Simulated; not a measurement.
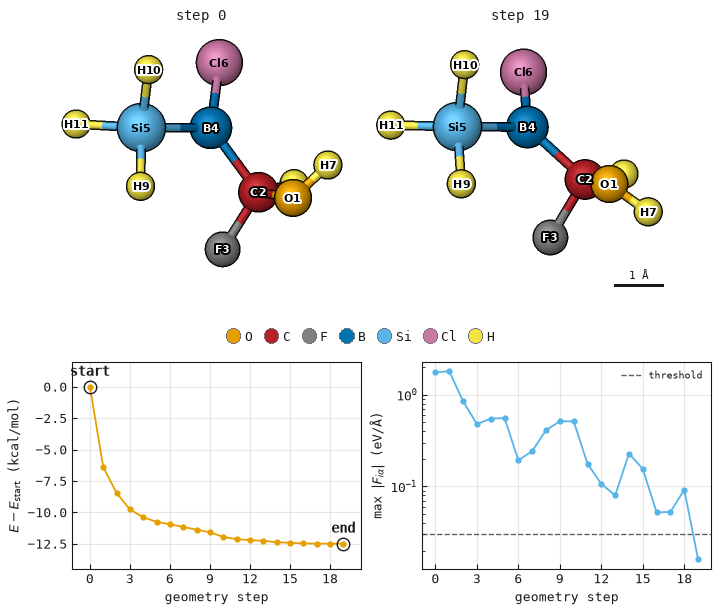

First and last geometry of a relaxation of CH₅BClFOSi (coarse preliminary run), with the history of the run. Style: ball-and-stick. Shown from a free direction.

The start comes from a force field.

Level of theory: RKS PBE-D4/def2-SVP.

Input file:
```yaml
crystal:
  periodic: [false, false, false]
  atoms:
    - {symbol: O, position_ang: [0.025800, -1.822500, -0.835500]}
    - {symbol: C, position_ang: [-0.696800, -0.567600, -1.056900]}
    - {symbol: F, position_ang: [-1.994500, -0.649100, -0.528800]}
    - {symbol: B, position_ang: [0.168000, 0.639000, -0.352800]}
    - {symbol: Si, position_ang: [0.403700, 0.600600, 1.551600]}
    - {symbol: Cl, position_ang: [0.722200, 2.059000, -1.352100]}
    - {symbol: H, position_ang: [0.755200, -1.804600, -1.492700]}
    - {symbol: H, position_ang: [-0.752600, -0.339600, -2.151800]}
    - {symbol: H, position_ang: [-0.182000, -0.593000, 2.189300]}
    - {symbol: H, position_ang: [1.850700, 0.628700, 1.853600]}
    - {symbol: H, position_ang: [-0.234300, 1.792200, 2.196700]}
basis:
  gaussian: {orbitals: def2-SVP}
hamiltonian: {xc: pbe, dispersion: d4}
relax: {f_tol: 0.03, max_steps: 200}
```

Run as
```bash
dft run in.yaml --threads 4 --pin off --events-out ev --progress --plain --max-ram 10444MiB
```

Read the history and describe the run.

It converged. The atom that moves furthest after the best rigid fit is H7 (0.96 Å). Largest moves by element: H 0.96 Å, Cl 0.42 Å, F 0.31 Å, C 0.30 Å, O 0.29 Å, B 0.12 Å. Near-neighbour distances that change, for instance: B4–Si5 1.919 → 2.026 Å, O1–C2 1.465 → 1.379 Å, B4–Cl6 1.823 → 1.757 Å, C2–B4 1.643 → 1.595 Å. Among the angles between lasting bonds that change: F3–C2–B4 111.6° → 100.8°, B4–C2–H8 107.2° → 116.3°, C2–O1–H7 104.5° → 109.2°. Among other motions, groups turn about O1–C2 by about 85°. The energy falls by 12.5 kcal/mol in 19 geometry steps. The largest force component goes from 1.7 to 0.016 eV/Å.

| step | E − E(0), kcal/mol | largest force component, eV/Å |
| --- | --- | --- |
| 0 | 0.00 | 1.7499 |
| 1 | -6.39 | 1.8042 |
| 2 | -8.45 | 0.8484 |
| 3 | -9.76 | 0.4784 |
| 4 | -10.38 | 0.5487 |
| 5 | -10.75 | 0.5564 |
| 6 | -10.94 | 0.1930 |
| 7 | -11.15 | 0.2428 |
| 8 | -11.37 | 0.4116 |
| 9 | -11.57 | 0.5125 |
| 10 | -11.95 | 0.5129 |
| 11 | -12.12 | 0.1770 |
| 12 | -12.20 | 0.1065 |
| 13 | -12.26 | 0.0801 |
| 14 | -12.36 | 0.2287 |
| 15 | -12.41 | 0.1554 |
| 16 | -12.46 | 0.0522 |
| 17 | -12.48 | 0.0529 |
| 18 | -12.48 | 0.0921 |
| 19 | -12.49 | 0.0161 |

The run behind this (11 atoms in its input) needed 40 s on 4 threads of Arm Neoverse V1. The host was shared, so the time is rough. The program was a development build.
